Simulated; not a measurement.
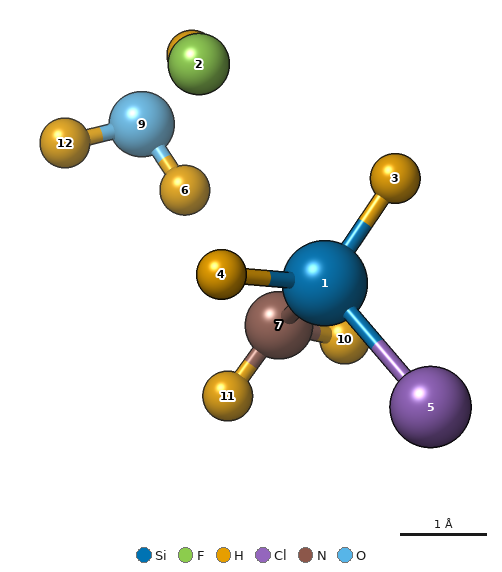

SiNH7OClF, before the relaxation. The picture is a ball-and-stick view, seen from a free direction.

The run was meant to prepare an end point of a later path (reaction) calculation, from a guessed geometry; whether the relaxed structure still is that end point isn't judged here.

Computed with RKS PBE-D4/def2-SVP.

The input:
```yaml
crystal:
  periodic: [false, false, false]
  atoms:
    - { symbol: Si, position_ang: [-0.094457, 0.53419, -1.51516] }
    - { symbol: F, position_ang: [-0.11972, -2.220443, -0.37599] }
    - { symbol: H, position_ang: [1.120458, -0.293382, -1.750797] }
    - { symbol: H, position_ang: [-1.411562, -0.154522, -1.622632] }
    - { symbol: Cl, position_ang: [-0.080449, 2.045718, -2.976578] }
    - { symbol: H, position_ang: [0.3494, -0.275192, 1.871512] }
    - { symbol: "N", position_ang: [0.02523, 1.217872, 0.139195] }
    - { symbol: H, position_ang: [0.270427, -2.119329, 0.45043] }
    - { symbol: O, position_ang: [0.395307, -1.0698, 2.438797] }
    - { symbol: H, position_ang: [0.875357, 1.772723, 0.298566] }
    - { symbol: H, position_ang: [-0.782041, 1.789591, 0.410729] }
    - { symbol: H, position_ang: [-0.547949, -1.227327, 2.631928] }
basis:
  gaussian: { orbitals: def2-SVP }
hamiltonian:
  xc: pbe
  dispersion: d4
relax:
  f_tol: 0.03
  max_steps: 50
```

Run as
```bash
dft run input.yaml --threads 2 --pin off --max-ram 3072MiB --backend cpu --events-out ev --progress --plain --runs-dir out
```

Question: What does the optimiser find from here?

Answer: Over 32 accepted moves (36 points after the start) the energy falls by 0.543 eV. Largest force component: 1.5 eV/Å at the start, 0.027 eV/Å at the end. The line search rejected the trial steps at points 20, 27, 30, 35 of the run, counted from 0. The forces were under the threshold at step 8 (counted from 0), but the run went on from there. The atom that moves furthest after the best rigid fit is Cl5 (1.34 Å). By element the largest moves are Cl 1.34 Å, F 1.30 Å, H 1.14 Å, O 0.92 Å, N 0.45 Å, Si 0.37 Å. Near-neighbour distances that change, for instance: H8–O9 2.252 → 1.455 Å, Si1–F2 2.981 → 2.410 Å, F2–H8 0.919 → 1.014 Å, H6–O9 0.977 → 1.020 Å. Bond angles that change, for instance: Cl5–Si1–N7 111.5° → 101.4°, H3–Si1–N7 107.7° → 116.1°, H4–Si1–N7 107.6° → 112.7°. Among other motions, groups turn about Si1–N7 by about 70°.

History of the run:

```json
{"step": "0", "E − E(0), eV": "0.0000", "largest force component, eV/Å": "1.5357", "note": ""}
{"step": "1", "E − E(0), eV": "-0.1877", "largest force component, eV/Å": "0.9638", "note": ""}
{"step": "2", "E − E(0), eV": "-0.3650", "largest force component, eV/Å": "0.5513", "note": ""}
{"step": "3", "E − E(0), eV": "-0.4512", "largest force component, eV/Å": "0.2976", "note": ""}
{"step": "4", "E − E(0), eV": "-0.4628", "largest force component, eV/Å": "0.1216", "note": ""}
{"step": "5", "E − E(0), eV": "-0.4651", "largest force component, eV/Å": "0.0989", "note": ""}
{"step": "6", "E − E(0), eV": "-0.4663", "largest force component, eV/Å": "0.0383", "note": ""}
{"step": "7", "E − E(0), eV": "-0.4672", "largest force component, eV/Å": "0.0389", "note": ""}
{"step": "8", "E − E(0), eV": "-0.4679", "largest force component, eV/Å": "0.0262", "note": ""}
{"step": "9", "E − E(0), eV": "-0.4684", "largest force component, eV/Å": "0.0515", "note": ""}
{"step": "10", "E − E(0), eV": "-0.4689", "largest force component, eV/Å": "0.0665", "note": ""}
{"step": "11", "E − E(0), eV": "-0.4695", "largest force component, eV/Å": "0.0617", "note": ""}
{"step": "13", "E − E(0), eV": "-0.4705", "largest force component, eV/Å": "0.0771", "note": ""}
{"step": "14", "E − E(0), eV": "-0.4708", "largest force component, eV/Å": "0.0583", "note": ""}
{"step": "15", "E − E(0), eV": "-0.4710", "largest force component, eV/Å": "0.0327", "note": ""}
{"step": "17", "E − E(0), eV": "-0.4713", "largest force component, eV/Å": "0.0711", "note": ""}
{"step": "18", "E − E(0), eV": "-0.4716", "largest force component, eV/Å": "0.1038", "note": ""}
{"step": "20", "E − E(0), eV": "-0.4686", "largest force component, eV/Å": "0.4902", "note": "rejected"}
{"step": "21", "E − E(0), eV": "-0.4729", "largest force component, eV/Å": "0.0594", "note": ""}
{"step": "22", "E − E(0), eV": "-0.4764", "largest force component, eV/Å": "0.0765", "note": ""}
{"step": "24", "E − E(0), eV": "-0.4861", "largest force component, eV/Å": "0.7153", "note": ""}
{"step": "25", "E − E(0), eV": "-0.5034", "largest force component, eV/Å": "0.5636", "note": ""}
{"step": "26", "E − E(0), eV": "-0.5251", "largest force component, eV/Å": "0.4483", "note": ""}
{"step": "28", "E − E(0), eV": "-0.5390", "largest force component, eV/Å": "0.1585", "note": ""}
{"step": "29", "E − E(0), eV": "-0.5407", "largest force component, eV/Å": "0.0797", "note": ""}
{"step": "31", "E − E(0), eV": "-0.5420", "largest force component, eV/Å": "0.0581", "note": ""}
{"step": "32", "E − E(0), eV": "-0.5424", "largest force component, eV/Å": "0.0467", "note": ""}
{"step": "33", "E − E(0), eV": "-0.5428", "largest force component, eV/Å": "0.0308", "note": ""}
{"step": "35", "E − E(0), eV": "-0.5429", "largest force component, eV/Å": "0.1769", "note": "rejected"}
{"step": "36", "E − E(0), eV": "-0.5433", "largest force component, eV/Å": "0.0266", "note": ""}
```

The structure at the end:

```xyz
12

Si   -0.1533    0.2615   -1.2662
F     0.9528   -1.5332   -0.0989
H     0.9082   -0.1461   -2.2314
H    -1.2490   -0.7284   -1.0407
Cl   -1.1592    1.8750   -2.1972
H    -0.2200   -0.0244    1.4893
N     0.4124    1.0246    0.2511
H     0.4393   -1.4749    0.7738
O    -0.3320   -0.9545    1.8925
H     1.4075    0.8277    0.4218
H     0.2674    2.0419    0.2548
H    -1.2741   -1.1693    1.7511
```

After the run, drawn alike:

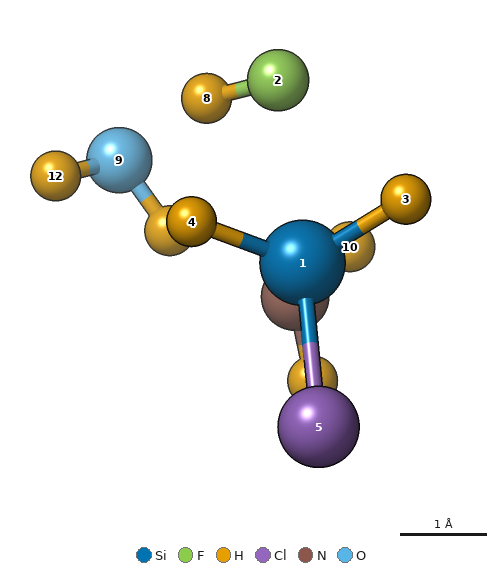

Cost: the PBE-D4/def2-SVP relaxation behind this (12 atoms in its input) took 70 s on 2 threads of Intel Xeon Platinum 8488C (Sapphire Rapids), with a peak memory of 0.2 GiB. The host was shared, and the program was a development build.
